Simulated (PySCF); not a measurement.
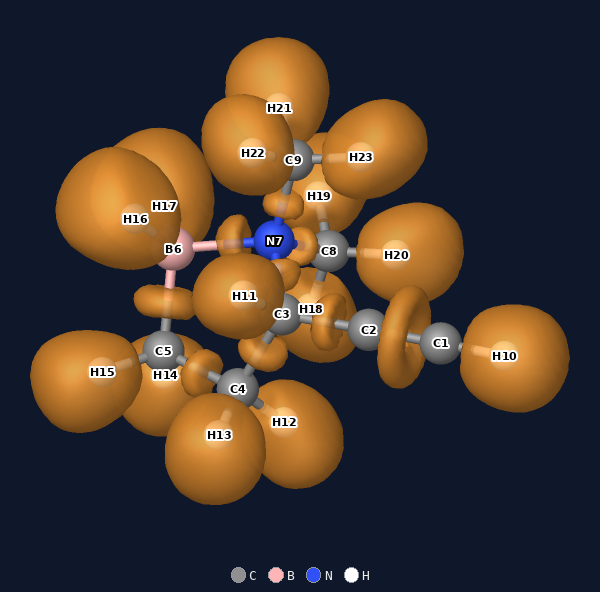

The picture shows: C7H14BN. Isosurface of the electron localisation function at 0.85 (orange), seen at a tilt. Only the valence region is drawn (cores and ρ < 0.01 e/Å³ removed).

Geometry: PBE0-D3(BJ)/def2-SVP.

Level of theory: CAM-B3LYP/def2-SVPD, SCF density, gas phase in PySCF 2.14.0.

```xyz
23

C     2.7545    2.0549    0.0364
C     2.0803    1.0673    0.2291
C     1.2784   -0.1291    0.4567
C     1.6577   -1.3547   -0.3882
C     0.4322   -2.2896   -0.3699
B    -0.7506   -1.4650    0.3922
N    -0.1882    0.0840    0.2375
C    -0.4721    0.5940   -1.1142
C    -0.7622    0.9893    1.2390
H     3.3624    2.9248   -0.1325
H     1.3558   -0.4079    1.5202
H     1.9208   -1.0236   -1.4052
H     2.5732   -1.7991    0.0304
H     0.1707   -2.5840   -1.3991
H     0.6597   -3.2236    0.1651
H    -0.7628   -1.6539    1.6074
H    -1.8762   -1.4847   -0.0914
H    -0.1214   -0.1259   -1.8619
H    -1.5580    0.6983   -1.2199
H     0.0212    1.5648   -1.2741
H    -1.8512    1.0127    1.1065
H    -0.5415    0.5991    2.2398
H    -0.3485    2.0039    1.1293
```

Q: Identify the bonds, lone pairs and shells in this picture.

A: The ELF exceeds this value in one region between bonded B–C atoms (shared pairs), one region between bonded B–N atoms (shared pairs), four regions between bonded C–C atoms (shared pairs), three regions between bonded C–N atoms (shared pairs) and 14 regions around hydrogen nuclei.

Values along some short contacts:
C–C (1.21 Å): the ELF peaks at about 0.80 between the atoms; a short, multiple covalent bond. C–N (1.47 Å): the ELF peaks at about 0.95 between the atoms (a covalent bond).

The TDDFT CAM-B3LYP/def2-SVPD run behind this (23 atoms in its input) took 23 min of wall time on one thread of Arm Neoverse N1, with a peak memory of 1.6 GiB. The host was shared, so the time is rough.
